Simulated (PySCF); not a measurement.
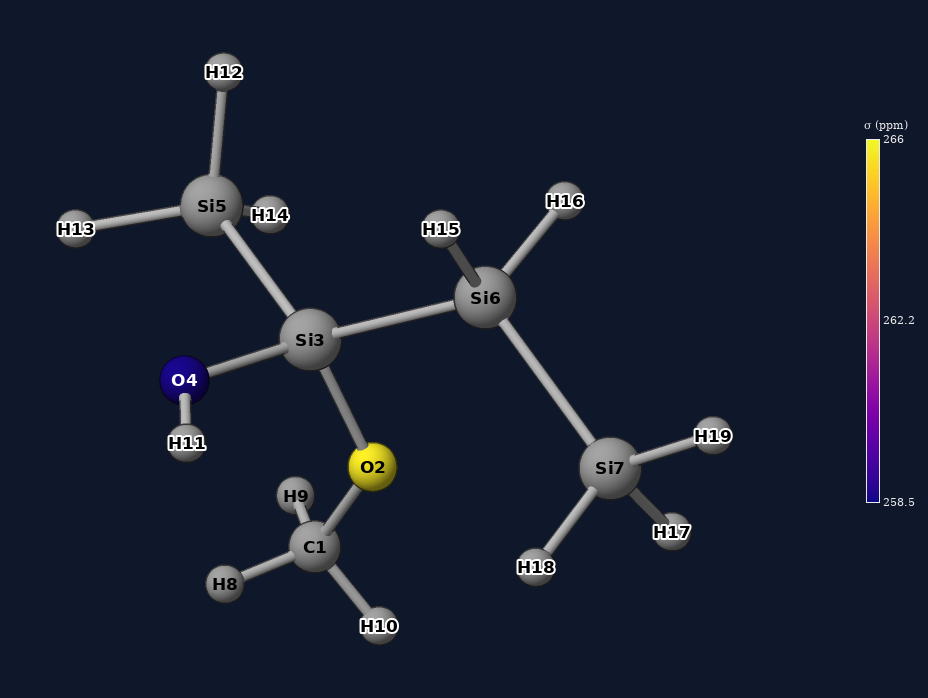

Atoms are coloured by their isotropic NMR shieldings (O only, the others grey). The computed structure is the end point of a GFN2-xTB optimisation. No frequency run is at hand to confirm it as a minimum. Method: GIAO PBE0/pcSseg-1 NMR shielding, non-relativistic, gas phase (PySCF 2.14.0).

Give the isotropic NMR shieldings of the O atoms atom by atom.

| atom | σ (ppm) |
| --- | --- |
| O2 | 265.7 |
| O4 | 258.6 |

The geometry is semi-empirical. Around Si such bond lengths and angles can be off by a tenth of an ångström or more and by several degrees, and values that hang on the shape move with them.

Run time: the PBE0/pcSseg-1 NMR shielding run behind this (19 atoms in its input) took 29 s of wall time on one thread of Intel Xeon 6975P-C, with a peak memory of 0.94 GiB. The host was shared with other jobs, which can slow a run.
